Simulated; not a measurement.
```yaml
crystal:
  periodic: [false, false, false]
  atoms:
    - {symbol: N, position_ang: [-0.503081, -0.575933, -0.602892]}
    - {symbol: Al, position_ang: [0.488772, 0.702919, 0.118551]}
    - {symbol: Te, position_ang: [0.660443, -1.585991, 0.962991]}
    - {symbol: H, position_ang: [-1.489530, -0.767361, -0.489380]}
    - {symbol: H, position_ang: [0.801723, 2.045688, 0.023899]}
basis:
  gaussian: {orbitals: def2-TZVPP}
hamiltonian: {xc: pbe0, dispersion: d4}
```

Geometry: moved along internal coordinates away from the minimum.

What structure does this define?

The molecule is AlH2NTe. Its SMILES string is `[NH]1[AlH][Te]1`. Coordination, clear cases only: 1 N trigonal pyramidal.

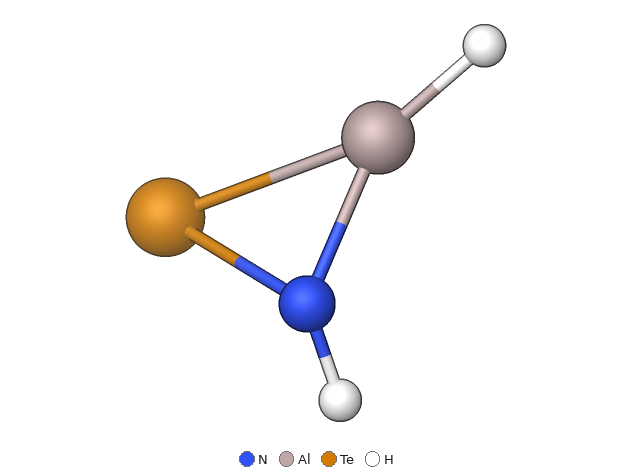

Source: calculation with the program.

Timing: the PBE0-D4/def2-TZVPP run behind this (5 atoms in its input) took 1.9 s on 2 threads (processor not recorded). The program was a development build.
